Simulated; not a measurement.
# A defect in a wire: (4,0) C nanotube, Cl placed on top of one C, part 3 of 4

Wanted: the relaxed defect and the transmission past it, beside the channels of the perfect wire.

DFT PBE, plane waves, PAW; relaxation of a wire's period (the session's first sound run).

So far, conductance of the lead as this run defines it (G₀): step 3 (the wire at its relaxed period) 3.00.

## Step 4: Relaxation of the scattering region

This step: DFT PBE, plane waves, PAW; relaxation of a junction in a wire, ends held.

System of this step: (4,0) C nanotube, Cl placed on top of one C. The cell holds 113 atoms: 112 C and 1 Cl. Cell: a = 9.932 Å, b = 9.932 Å, c = 29.514 Å, α = 90.0°, β = 90.0°, γ = 90.0°. Regions: held atoms, 64 atoms (64 C); free atoms, 49 atoms (48 C and 1 Cl). Vacuum lies along a and b. The structure's axis is c.

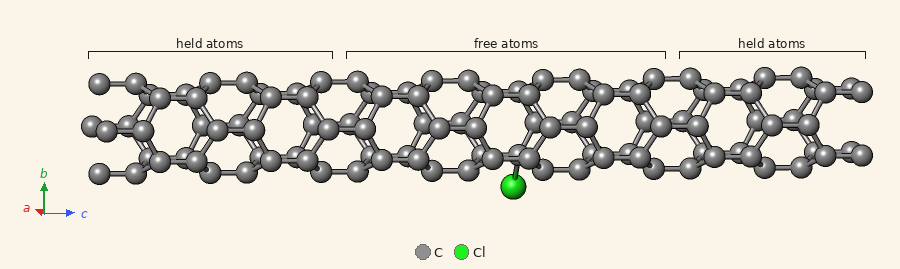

The cell of this step (carbon grey, chlorine green).

49 atoms at the defect are free to relax, while 64 stay where the perfect wire has them, so that the ends still repeat as a lead. The cutoff is set under the files' recommended one to save time.

Contents of input.yaml:

```yaml
crystal:
  lattice:
    - [9.932, 0.0, 0.0]
    - [0.0, 9.932, 0.0]
    - [0.0, 0.0, 29.5143822369]
  atoms:
    - { symbol: C, position: [0.330192775, 0.499977252, 0.00029528] }
    - { symbol: C, position: [0.499977252, 0.669761728, 0.00029528] }
    - { symbol: C, position: [0.499977252, 0.330192775, 0.00029528] }
    - { symbol: C, position: [0.669761728, 0.499977252, 0.00029528] }
    - { symbol: C, position: [0.330192775, 0.499977252, 0.047323768] }
    - { symbol: C, position: [0.499977252, 0.669761728, 0.047323768] }
    - { symbol: C, position: [0.499977252, 0.330192775, 0.047323768] }
    - { symbol: C, position: [0.669761728, 0.499977252, 0.047323768] }
    - { symbol: C, position: [0.37990611, 0.620048393, 0.071729675] }
    - { symbol: C, position: [0.37990611, 0.37990611, 0.071729675] }
    - { symbol: C, position: [0.620048393, 0.620048393, 0.071729675] }
    - { symbol: C, position: [0.620048393, 0.37990611, 0.071729675] }
    - { symbol: C, position: [0.37990611, 0.620048393, 0.118746516] }
    - { symbol: C, position: [0.37990611, 0.37990611, 0.118746516] }
    - { symbol: C, position: [0.620048393, 0.620048393, 0.118746516] }
    - { symbol: C, position: [0.620048393, 0.37990611, 0.118746516] }
    - { symbol: C, position: [0.330192775, 0.499977252, 0.143152422] }
    - { symbol: C, position: [0.499977252, 0.669761728, 0.143152422] }
    - { symbol: C, position: [0.499977252, 0.330192775, 0.143152422] }
    - { symbol: C, position: [0.669761728, 0.499977252, 0.143152422] }
    - { symbol: C, position: [0.330192775, 0.499977252, 0.190180911] }
    - { symbol: C, position: [0.499977252, 0.669761728, 0.190180911] }
    - { symbol: C, position: [0.499977252, 0.330192775, 0.190180911] }
    - { symbol: C, position: [0.669761728, 0.499977252, 0.190180911] }
    - { symbol: C, position: [0.37990611, 0.620048393, 0.214586818] }
    - { symbol: C, position: [0.37990611, 0.37990611, 0.214586818] }
    - { symbol: C, position: [0.620048393, 0.620048393, 0.214586818] }
    - { symbol: C, position: [0.620048393, 0.37990611, 0.214586818] }
    - { symbol: C, position: [0.37990611, 0.620048393, 0.261603659] }
    - { symbol: C, position: [0.37990611, 0.37990611, 0.261603659] }
[... 77 atom lines left out ...]
    - { symbol: C, position: [0.620048393, 0.37990611, 0.928872532] }
    - { symbol: C, position: [0.37990611, 0.620048393, 0.975889373] }
    - { symbol: C, position: [0.37990611, 0.37990611, 0.975889373] }
    - { symbol: C, position: [0.620048393, 0.620048393, 0.975889373] }
    - { symbol: C, position: [0.620048393, 0.37990611, 0.975889373] }
    - { symbol: Cl, position: [0.746749279, 0.253153503, 0.547317944], spin: 0.4 }
magnetization:
  spin_polarized: true
kpoints:
  mp_grid: { grid: [1, 1, 1] }
scf:
  occupations: { method: fermi_dirac, width: 0.1 }
hamiltonian:
  xc: pbe
relax:
  constraints:
    - { sites: [0, 1, 2, 3, 4, 5, 6, 7, 8, 9, 10, 11, 12, 13, 14, 15, 16, 17, 18, 19, 20, 21, 22, 23, 24, 25, 26, 27, 28, 29, 30, 31, 80, 81, 82, 83, 84, 85, 86, 87, 88, 89, 90, 91, 92, 93, 94, 95, 96, 97, 98, 99, 100, 101, 102, 103, 104, 105, 106, 107, 108, 109, 110, 111] }
  f_tol: 0.06
  max_steps: 35
basis:
  ecutwfc: "350 eV"
```

On the command line:

```console
dft run input.yaml --threads 4 --pin off --max-ram 16384MiB --backend cpu --events-out ev --progress --plain --runs-dir out
```

Numbers of over 12 decimals in the logs are rounded to 6 here.

Output:

```text
[...]
Crystal: 113 atoms, lattice volume = 2911.435 Å³
Basis set: ecut = 350 eV, 43279 PW (Γ), exchange–correlation on 128×128×384 points (8 copies of the dense FFT grid, shifted against one another)
Bands: 341, of which v1, the nominal top of the filled ones, is band 228 counted from 1 (227 counted from 0)
Symmetry: 1 space group operations
[...]
k-points: 1
[...]
Starting moments: Σ|m| = 0.4 μB on 1 of 113 sites
[...]
SCF iter   1: F=—  HF=-29154.226998 eV  |F-HF|=—  |Δ(HF+E_count)|=         —  Δρ=3.62e-2 (↑3.62e-2 ↓3.62e-2)  dr2=1.70e2  dr2_m=3.35e-2  M=0.617 μB ∫|m|=0.696 μB  β_m=1.00  ethr=3.10e-3  ⟨swp⟩=6.0  Hψ=3170  notcnv=0  defer=114
[...]
spin=Collinear: LDOS preconditioning applied to the charge; magnetization (m = ρ↑ − ρ↓) channel mixes plain (no charge-response kernel on spin).
SCF iter   2: F=—  HF=-29115.926218 eV  |F-HF|=—  |Δ(HF+E_count)|=    3.83e1  Δρ=2.23e-2 (↑2.23e-2 ↓2.22e-2)  dr2=5.86e1  dr2_m=1.93e-3  M=0.572 μB ∫|m|=0.679 μB  β_m=0.30  ethr=3.10e-3  ⟨swp⟩=3.0  Hψ=1329  notcnv=0  defer=176
[...]
SCF iter   7: F=—  HF=-29098.618259 eV  |F-HF|=—  |Δ(HF+E_count)|=   1.07e-2  Δρ=6.46e-4 (↑6.46e-4 ↓4.35e-4)  dr2=1.04e-2  dr2_m=6.97e-3  M=0.010 μB ∫|m|=0.063 μB  β_m=0.30  ethr=1.08e-5  ⟨swp⟩=4.5  Hψ=1372  notcnv=0  defer=176
[...]
spin-set hold released at iteration 7 (site moments contracting): the magnetisation degrees of freedom join the quasi-Newton model from the next iteration; the mixer history was flushed
SCF iter   8: F=—  HF=-29098.619762 eV  |F-HF|=—  |Δ(HF+E_count)|=   1.50e-3  Δρ=4.57e-4 (↑4.57e-4 ↓3.39e-4)  dr2=4.00e-3  dr2_m=3.79e-3  M=0.007 μB ∫|m|=0.051 μB  β_m=0.64  ethr=2.28e-6  ⟨swp⟩=4.0  Hψ=1243  notcnv=0  defer=176
[...]
SCF iter  13: F=-29098.622755 eV  HF=-29098.622755 eV  |F-HF|=1.78e-8  |Δ(HF+E_count)|=   8.66e-7  Δρ=2.09e-6 (↑2.09e-6 ↓1.72e-6)  dr2=8.94e-8  dr2_m=8.08e-8  M=-0.000 μB ∫|m|=0.003 μB  ethr=1.84e-11  ⟨swp⟩=2.0  Hψ=1146  notcnv=0
WARN: the starting moments were not kept: the SCF closed with an absolute magnetisation of 3.3e-3 μB, where they sum to 0.4 μB in size (1 site). That is at most 0.1 of that sum. Measured as dr2_m measures the in/out step, that magnetisation stands 2.0e-7 eV from none, at or under the dr2_threshold of 9.0e-5 eV: it is no larger than a step whose dr2_m would equal this threshold. The system may hold no moment; this SCF [...]
SCF 1 converged in 13 iterations: F = -29098.622755 eV  dr2 = 8.94e-8
[...]
relax step   1: F+E_penalty+E_count = -29098.62275493 eV  Δ(F+E_penalty+E_count) = +0.000e0 eV  max|allowed force component| = 4.480e0 eV/Å  Δτ_max = 0.0000 Å  (13 SCF iters, dr2 threshold 9.00e-5 eV, accepted)
[...]
Starting moments: Σ|m| = 0.4 μB on 1 of 113 sites; this step starts from the density that it was given
[...]
SCF iter   1: F=—  HF=-29099.303272 eV  |F-HF|=—  |Δ(HF+E_count)|=         —  Δρ=1.96e-3 (↑1.96e-3 ↓1.93e-3)  dr2=3.01e-1  dr2_m=1.80e-3  M=0.000 μB ∫|m|=0.024 μB  β_m=0.30  ethr=6.70e-5  ⟨swp⟩=3.0  Hψ=2857  notcnv=0  defer=174
[...]
spin=Collinear: Resta preconditioning applied to the charge; magnetization (m = ρ↑ − ρ↓) channel mixes plain (no charge-response kernel on spin).
SCF iter   2: F=—  HF=-29099.276659 eV  |F-HF|=—  |Δ(HF+E_count)|=   2.66e-2  Δρ=1.29e-3 (↑1.29e-3 ↓1.26e-3)  dr2=6.90e-1  dr2_m=9.94e-4  M=0.000 μB ∫|m|=0.018 μB  β_m=0.24  ethr=6.62e-5  ⟨swp⟩=2.0  Hψ=746  notcnv=0  defer=174  recentre
[...]
SCF iter  12: F=-29099.244346 eV  HF=-29099.244348 eV  |F-HF|=2.50e-6  |Δ(HF+E_count)|=   8.95e-7  Δρ=4.54e-6 (↑4.19e-6 ↓4.54e-6)  dr2=3.55e-6  dr2_m=2.37e-7  M=0.000 μB ∫|m|=0.001 μB  ethr=5.71e-10  ⟨swp⟩=1.0  Hψ=1702  notcnv=0
the starting moments were not kept: the SCF closed with an absolute magnetisation of 7.5e-4 μB, where they sum to 0.4 μB in size (1 site). That is at most 0.1 of that sum. Measured as dr2_m measures the in/out step, that magnetisation stands 3.1e-8 eV from none, at or under the dr2_threshold of 1.0e-4 eV: it is no larger than a step whose dr2_m would equal this threshold.
SCF 2 converged in 12 iterations: F = -29099.244346 eV  dr2 = 3.55e-6
[...]
relax step   2: F+E_penalty+E_count = -29099.24434558 eV  Δ(F+E_penalty+E_count) = -6.216e-1 eV  max|allowed force component| = 1.883e0 eV/Å  Δτ_max = 0.1526 Å  (12 SCF iters, dr2 threshold 1.00e-4 eV, accepted)
SCF iter   1: F=—  HF=-29099.465392 eV  |F-HF|=—  |Δ(HF+E_count)|=         —  Δρ=1.42e-3 (↑1.42e-3 ↓1.42e-3)  dr2=1.81e-1  dr2_m=1.10e-3  M=0.000 μB ∫|m|=0.017 μB  β_m=0.30  ethr=3.71e-4  ⟨swp⟩=5.0  Hψ=1996  notcnv=0  defer=170
[...]
SCF iter  11: F=-29099.427718 eV  HF=-29099.427723 eV  |F-HF|=4.85e-6  |Δ(HF+E_count)|=   1.11e-6  Δρ=5.61e-6 (↑5.25e-6 ↓5.61e-6)  dr2=6.51e-6  dr2_m=3.19e-7  M=0.000 μB ∫|m|=0.001 μB  ethr=6.64e-9  ⟨swp⟩=2.0  Hψ=1274  notcnv=0
[...]
SCF 3 converged in 11 iterations: F = -29099.427718 eV  dr2 = 6.51e-6
[...]
relax step   3: F+E_penalty+E_count = -29099.42771818 eV  Δ(F+E_penalty+E_count) = -1.834e-1 eV  max|allowed force component| = 2.963e-1 eV/Å  Δτ_max = 0.1174 Å  (11 SCF iters, dr2 threshold 1.00e-4 eV, accepted)
[...]
relax step   4: F+E_penalty+E_count = -29099.45318549 eV  Δ(F+E_penalty+E_count) = -2.547e-2 eV  max|allowed force component| = 2.448e-1 eV/Å  Δτ_max = 0.1237 Å  (13 SCF iters, dr2 threshold 5.49e-6 eV, accepted)
[...]
relax step   5: F+E_penalty+E_count = -29099.45935623 eV  Δ(F+E_penalty+E_count) = -6.171e-3 eV  max|allowed force component| = 1.364e-1 eV/Å  Δτ_max = 0.0394 Å  (12 SCF iters, dr2 threshold 3.75e-6 eV, accepted)
[...]
relax step   6: F+E_penalty+E_count = -29099.46033117 eV  Δ(F+E_penalty+E_count) = -9.749e-4 eV  max|allowed force component| = 1.235e-2 eV/Å  Δτ_max = 0.0214 Å  (10 SCF iters, dr2 threshold 5.78e-6 eV, accepted)
[...]
SCF iter   6: F=-29099.460331 eV  HF=-29099.460331 eV  |F-HF|=5.54e-8  |Δ(HF+E_count)|=   3.42e-9  Δρ=1.92e-7 (↑1.75e-7 ↓1.92e-7)  dr2=5.68e-8  dr2_m=2.84e-10  M=0.000 μB ∫|m|=0.000 μB  ethr=1.95e-12  ⟨swp⟩=1.0  Hψ=1362  notcnv=0
[...]
SCF 7 converged in 6 iterations: F = -29099.460331 eV  dr2 = 5.68e-8
relax step   7: F+E_penalty+E_count = -29099.46033121 eV  Δ(F+E_penalty+E_count) = -4.549e-8 eV  max|allowed force component| = 1.227e-2 eV/Å  Δτ_max = 0.0000 Å  (6 SCF iters, accepted)
SCF converged after 6 iterations
Magnetization: 0.0000 μB (227.5000 up, 227.5000 down)
Absolute magnetization: 0.0001 μB (∫|ρ↑−ρ↓|, with the PAW one-centre terms)
[...]
Per-site moments (μB) at R_I (Å): [(1.1206594112897955e-7, 0.572557), (1.1062014617831184e-7, 0.572557), (7.252029429634747e-8, 0.572557), (7.229979088358418e-8, 0.572557), (-8.014718483581232e-8, 0.572557), (-8.053069626320784e-8, 0.572557), (-9.050380890918647e-8, 0.572557), (-9.278483541737728e-8, 0.572557), (3.866820593504609e-8, 0.572415), (6.475148195960358e-8, 0.572415), (6.37274379241011e-8, 0.572415), (6.446 [...]
Free energy (F): -29099.460331 eV
[...]
Internal energy: -29098.976806 eV  (E = F + TS)
E sigma→0 (E₀):  -29099.218569 eV
Entropy (-TS):   -0.483525 eV (-4.279 meV/atom)
Fermi energy:    -1.633718 eV
[...]
--- Forces (eV/Å), atoms counted from 1 ---
  atom   1  C      0.03019520     0.00220608    -0.08314583
  atom   2  C     -0.00220669    -0.03019489    -0.08314551
  atom   3  C      0.00063139     0.02600818    -0.06579343
  atom   4  C     -0.02600810    -0.00063195    -0.06579355
  atom   5  C      0.03940414    -0.00391185     0.08312201
  atom   6  C      0.00391129    -0.03940377     0.08312166
  atom   7  C     -0.02207403     0.03986994     0.06114285
  atom   8  C     -0.03986980     0.02207346     0.06114296
  atom   9  C      0.02721116    -0.02721079    -0.08710774
  atom  10  C      0.01022258     0.01595989    -0.05937682
  atom  11  C     -0.01595964    -0.01022242    -0.05937677
  atom  12  C     -0.01370167     0.01370213    -0.06750994
  atom  13  C      0.02375310    -0.02375265     0.06886781
  atom  14  C      0.02124048     0.02723292     0.06194234
  atom  15  C     -0.02723259    -0.02124021     0.06194214
  atom  16  C     -0.03818862     0.03818902     0.06002270
  atom  17  C      0.03265060    -0.01401169    -0.04702696
  atom  18  C      0.01401096    -0.03265027    -0.04702652
  atom  19  C     -0.01655995     0.01530064    -0.05217074
  atom  20  C     -0.01530045     0.01655926    -0.05217073
  atom  21  C      0.01520148    -0.02937665     0.03435714
  atom  22  C      0.02937595    -0.01520135     0.03435684
  atom  23  C     -0.02785428     0.04198485     0.04520680
  atom  24  C     -0.04198422     0.02785359     0.04520664
  atom  25  C      0.02334769    -0.02334712     0.01575365
  atom  26  C      0.02457344     0.03010579    -0.07239347
  atom  27  C     -0.03010586    -0.02457287    -0.07239318
  atom  28  C     -0.01548830     0.01548821    -0.04940402
  atom  29  C      0.00696320    -0.00696465     0.01554788
  atom  30  C      0.01421883    -0.03357646    -0.04350995
  atom  31  C      0.03357837    -0.01421998    -0.04351092
  atom  32  C      0.00556633    -0.00556402    -0.15518252
  atom  33  C      0.00001827    -0.00071153    -0.00175639
  atom  34  C      0.00071169    -0.00001731    -0.00175554
  atom  35  C      0.00018872    -0.00049168    -0.00102186
  atom  36  C      0.00049069    -0.00018961    -0.00102214
  atom  37  C     -0.00009071     0.00105429     0.00031178
  atom  38  C     -0.00105450     0.00009147     0.00031045
  atom  39  C      0.00041840     0.00022859     0.00090730
  atom  40  C     -0.00022927    -0.00041934     0.00090931
[...]
atom 102  C     -0.01392581    -0.05003087     0.11176630
  atom 103  C     -0.00499886     0.03550629     0.08329984
  atom 104  C     -0.03550616     0.00499824     0.08329999
  atom 105  C      0.03993984    -0.03993939    -0.14429488
  atom 106  C      0.01818032     0.01503588    -0.05560974
  atom 107  C     -0.01503567    -0.01818007    -0.05560965
  atom 108  C     -0.03814815     0.03814860    -0.12052107
  atom 109  C      0.04670850    -0.04670803     0.14816510
  atom 110  C      0.00903390     0.03075159     0.05960063
  atom 111  C     -0.03075131    -0.00903372     0.05960073
  atom 112  C     -0.03508624     0.03508674     0.10868250
  atom 113  Cl     0.00526836    -0.00526569     0.00337090
  max |Σ_I F_I| component: 1.86e-5 eV/Å
--- Relaxed structure (7 steps of the walk, 7 accepted, 0 SCFs on fresh bases) ---
  F+E_penalty+E_count = -29099.46033121 eV   max|allowed force component| = 1.227e-2 eV/Å
  atoms:
    - { symbol: C, position: [0.330192775, 0.499977, 0.00029528] }
    - { symbol: C, position: [0.499977, 0.669761728, 0.00029528] }
    - { symbol: C, position: [0.499977, 0.330192775, 0.00029528] }
    - { symbol: C, position: [0.669761728, 0.499977, 0.00029528] }
    - { symbol: C, position: [0.330192775, 0.499977, 0.047324] }
    - { symbol: C, position: [0.499977, 0.669761728, 0.047324] }
    - { symbol: C, position: [0.499977, 0.330192775, 0.047324] }
    - { symbol: C, position: [0.669761728, 0.499977, 0.047324] }
    - { symbol: C, position: [0.37990611, 0.620048393, 0.071730] }
    - { symbol: C, position: [0.37990611, 0.37990611, 0.071730] }
    - { symbol: C, position: [0.620048393, 0.620048393, 0.071730] }
    - { symbol: C, position: [0.620048393, 0.37990611, 0.071730] }
    - { symbol: C, position: [0.37990611, 0.620048393, 0.118746516] }
    - { symbol: C, position: [0.37990611, 0.37990611, 0.118746516] }
    - { symbol: C, position: [0.620048393, 0.620048393, 0.118746516] }
    - { symbol: C, position: [0.620048393, 0.37990611, 0.118746516] }
    - { symbol: C, position: [0.330192775, 0.499977, 0.143152422] }
    - { symbol: C, position: [0.499977, 0.669761728, 0.143152422] }
    - { symbol: C, position: [0.499977, 0.330192775, 0.143152422] }
    - { symbol: C, position: [0.669761728, 0.499977, 0.143152422] }
    - { symbol: C, position: [0.330192775, 0.499977, 0.190180911] }
    - { symbol: C, position: [0.499977, 0.669761728, 0.190180911] }
    - { symbol: C, position: [0.499977, 0.330192775, 0.190180911] }
    - { symbol: C, position: [0.669761728, 0.499977, 0.190180911] }
    - { symbol: C, position: [0.37990611, 0.620048393, 0.214587] }
    - { symbol: C, position: [0.37990611, 0.37990611, 0.214587] }
    - { symbol: C, position: [0.620048393, 0.620048393, 0.214587] }
    - { symbol: C, position: [0.620048393, 0.37990611, 0.214587] }
    - { symbol: C, position: [0.37990611, 0.620048393, 0.261603659] }
    - { symbol: C, position: [0.37990611, 0.37990611, 0.261603659] }
    - { symbol: C, position: [0.620048393, 0.620048393, 0.261603659] }
    - { symbol: C, position: [0.620048393, 0.37990611, 0.261603659] }
    - { symbol: C, position: [0.330466, 0.499761, 0.286022] }
    - { symbol: C, position: [0.500193, 0.669489, 0.286022] }
    - { symbol: C, position: [0.499998, 0.330131, 0.285808] }
    - { symbol: C, position: [0.669823, 0.499956, 0.285808] }
    - { symbol: C, position: [0.330364, 0.499299, 0.333001] }
    - { symbol: C, position: [0.500656, 0.669590, 0.333001] }
    - { symbol: C, position: [0.500402, 0.329579, 0.332777] }
    - { symbol: C, position: [0.670376, 0.499553, 0.332777] }
[...]
- { symbol: C, position: [0.330192775, 0.499977, 0.904466625] }
    - { symbol: C, position: [0.499977, 0.669761728, 0.904466625] }
    - { symbol: C, position: [0.499977, 0.330192775, 0.904466625] }
    - { symbol: C, position: [0.669761728, 0.499977, 0.904466625] }
    - { symbol: C, position: [0.37990611, 0.620048393, 0.928872532] }
    - { symbol: C, position: [0.37990611, 0.37990611, 0.928872532] }
    - { symbol: C, position: [0.620048393, 0.620048393, 0.928872532] }
    - { symbol: C, position: [0.620048393, 0.37990611, 0.928872532] }
    - { symbol: C, position: [0.37990611, 0.620048393, 0.975889] }
    - { symbol: C, position: [0.37990611, 0.37990611, 0.975889] }
    - { symbol: C, position: [0.620048393, 0.620048393, 0.975889] }
    - { symbol: C, position: [0.620048393, 0.37990611, 0.975889] }
    - { symbol: Cl, position: [0.763013, 0.236941, 0.554422] }
```

It took 5.5 min on 4 threads of Arm Neoverse V1, shared host; peak memory 3.9 GiB; 21 min of CPU time.

Relaxation path:

| step | energy less that of the first step (eV) | largest force component (eV/Å) |
| --- | --- | --- |
| 1 | 0.0000 | 4.4801 |
| 2 | -0.6216 | 1.8831 |
| 3 | -0.8050 | 0.2963 |
| 4 | -0.8304 | 0.2448 |
| 5 | -0.8366 | 0.1364 |
| 6 | -0.8376 | 0.0123 |
| 7 | -0.8376 | 0.0123 |

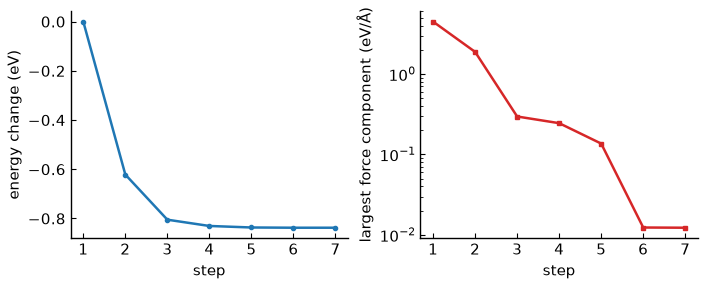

Energy and largest force along the relaxation.

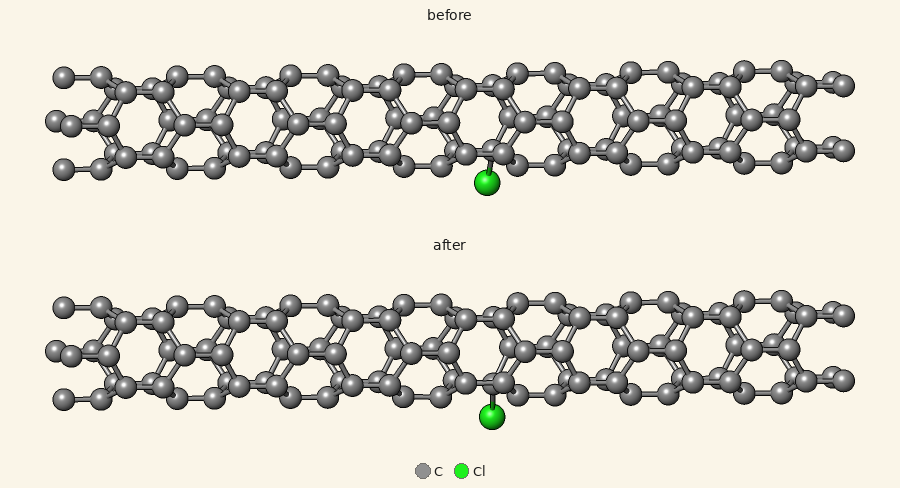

Before and after, at one scale.

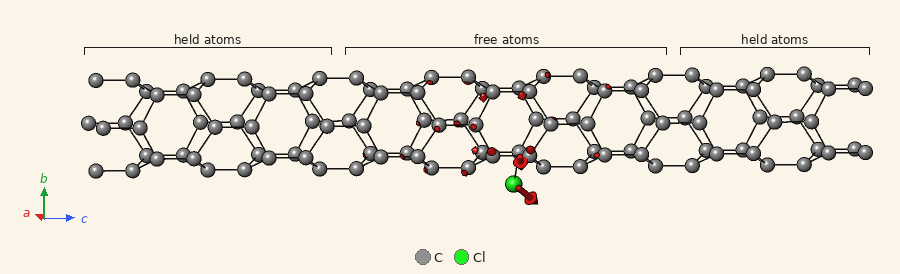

Displacements in the relaxation, exaggerated; the longest in the cell stands for 0.31 Å.

The atoms that moved most (Å):

| atom | dx | dy | dz | length |
| --- | --- | --- | --- | --- |
| Cl113 | 0.162 | -0.161 | 0.210 | 0.310 |
| C64 | 0.137 | -0.137 | 0.040 | 0.198 |
| C63 | -0.046 | -0.065 | 0.018 | 0.081 |
| C62 | 0.065 | 0.046 | 0.018 | 0.081 |
| C59 | -0.032 | -0.074 | 0.002 | 0.081 |
| C58 | 0.074 | 0.032 | 0.002 | 0.081 |
| C60 | -0.016 | 0.016 | -0.055 | 0.060 |
| C56 | 0.036 | -0.027 | -0.021 | 0.050 |

This step gave:

| Quantity | Value |
| --- | --- |
| energy at zero smearing | -29099.2186 eV |

The largest force component on a free atom ends at 0.012 eV/Å, under the limit of 0.06. Cl ends nearest to C at 1.82 Å.

(Part 3 of 4 ends here.)

[Logs are printed without paths, hosts, clocks, repeated set-up lines and the standing remarks that a program may print on its own settings, such as how far it seeks lower states.]

[Hosts, paths, dates, database ids (printed as entryN), source tags and the programs' standing remarks are cut or masked in the printed files.]
